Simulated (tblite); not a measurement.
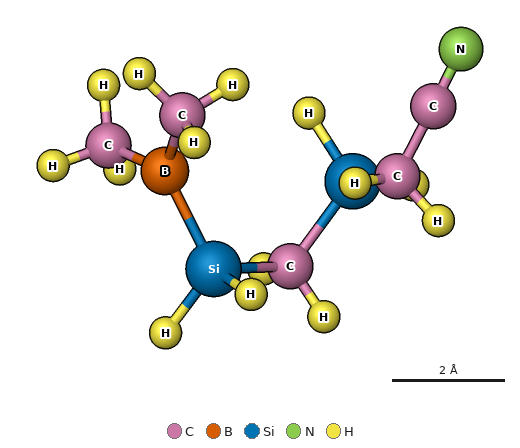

**Figure 1.** The structure (ball-and-stick view, seen at a tilt). Bond lengths as drawn: B–C 1.57 Å, B–Si 1.97 Å, C–C 1.42 Å, C–H 1.09 Å, C–N 1.15 Å, C–Si 1.89 to 1.93 Å and H–Si 1.47 to 1.48 Å.

# Frequency calculation of C₅H₁₄BNSi₂

C₅H₁₄BNSi₂, computed with GFN2-xTB harmonic vibrations, gas phase (tblite 0.8.0).

It belongs to a series of runs on one base structure; here: H on Si replaced by BMe2.

## Input file
```
{"job": {"kind": "ir", "xc": "GFN2-xTB", "basis": "xTB"}, "charge": 0, "multiplicity": 1}
C     -2.716428    -0.720381    -0.681463
B     -1.711085     0.077593     0.231261
C     -1.638945     1.642689     0.072702
Si    -0.551393    -0.868161     1.506654
C      0.876131    -1.736896     0.546796
Si     1.720003    -0.694773    -0.785710
C      2.391162     0.891547     0.067542
C      2.804508     1.843289    -0.907470
N      3.115801     2.591646    -1.716551
H     -2.388116    -1.728473    -0.929784
H     -3.650246    -0.838023    -0.126391
H     -2.976976    -0.210938    -1.608012
H     -0.824544     1.872285    -0.619334
H     -2.533315     2.090915    -0.357877
H     -1.405749     2.172842     0.994969
H      0.115043    -0.020734     2.522405
H     -1.185990    -1.932646     2.311822
H      1.614666    -2.094328     1.263094
H      0.470579    -2.626673     0.067672
H      0.757390    -0.290842    -1.818805
H      2.852030    -1.381803    -1.420753
H      3.241575     0.646942     0.704803
H      1.619148     1.341908     0.692508
```

The first line tells a small driver script what to run in tblite; the rest is the geometry in Å.

Launch command:
```bash
OMP_NUM_THREADS=1 python <driver script> task.json out
```

## What the program printed
```
mode    cm-1     km/mol
  1      11.3      5.02
  2      27.1      0.12
  3      44.6      3.04
  4      72.0      2.35
  5      73.2      1.20
  6      83.0      2.11
  7     120.6      2.16
  8     125.9      5.14
  9     153.5      1.56
 10     194.9      1.49
 11     217.6      0.49
 12     280.0      1.08
 13     331.6      1.54
 14     375.6      1.74
 15     433.2     43.06
 16     452.9     38.93
 17     460.3     12.88
 18     523.2      7.34
 19     552.9      2.62
 20     563.1      1.39
 21     629.9     48.87
 22     636.2     27.58
 23     681.3      5.20
 24     710.5     77.45
 25     732.6    196.96
 26     740.8    270.21
 27     755.0    239.21
 28     789.9    151.08
 29     811.1     18.72
 30     822.6    250.25
 31     840.6    246.51
 32     854.9     11.83
 33     875.5      4.02
 34    1011.5     20.24
 35    1024.8      6.90
 36    1077.4      1.11
 37    1111.4     57.89
 38    1123.0     71.55
 39    1126.0     64.31
 40    1173.6    132.20
 41    1382.0     47.35
 42    1387.8     15.36
 43    1414.0      4.70
 44    1458.7      1.23
 45    1476.4      4.24
 46    1479.7      2.73
 47    1495.6      1.95
 48    1501.3      0.67
 49    2112.2    457.07
 50    2148.7    317.92
 51    2219.5    483.57
 52    2234.7    174.07
 53    2399.0    346.83
 54    2970.2     10.24
 55    2976.2     23.84
 56    2977.7     14.30
 57    2981.8     37.60
 58    2986.7     25.49
 59    2992.6     19.53
 60    3011.2     13.88
 61    3015.4     56.91
 62    3020.1     24.72
 63    3021.0     21.77
```

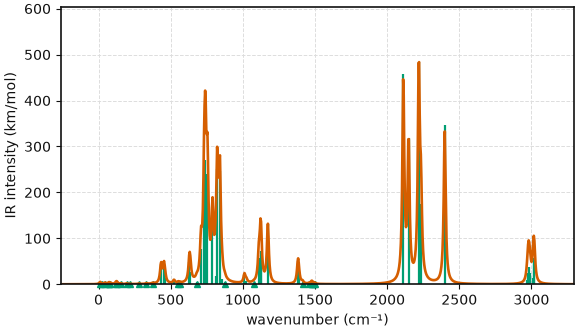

**Figure 2.** Harmonic infrared spectrum, unscaled: sticks (degenerate modes added up, dark ones marked on the axis) with a Lorentzian envelope of 16 cm⁻¹ full width, scaled to the tallest stick. 63 modes from 11 to 3021 cm⁻¹, none imaginary. The strongest line is at 2220 cm⁻¹ (484 km/mol).

## Key numbers

```tsv
quantity	value
outcome	converged
total energy	−690.6866 eV
zero-point energy	107.6290 kcal/mol
hardware	1 CPU thread, shared host
wall time	1.1 s
peak memory	0.18 GiB
```

Hardware used: one thread of Arm Neoverse V2. The machine was shared with other jobs.
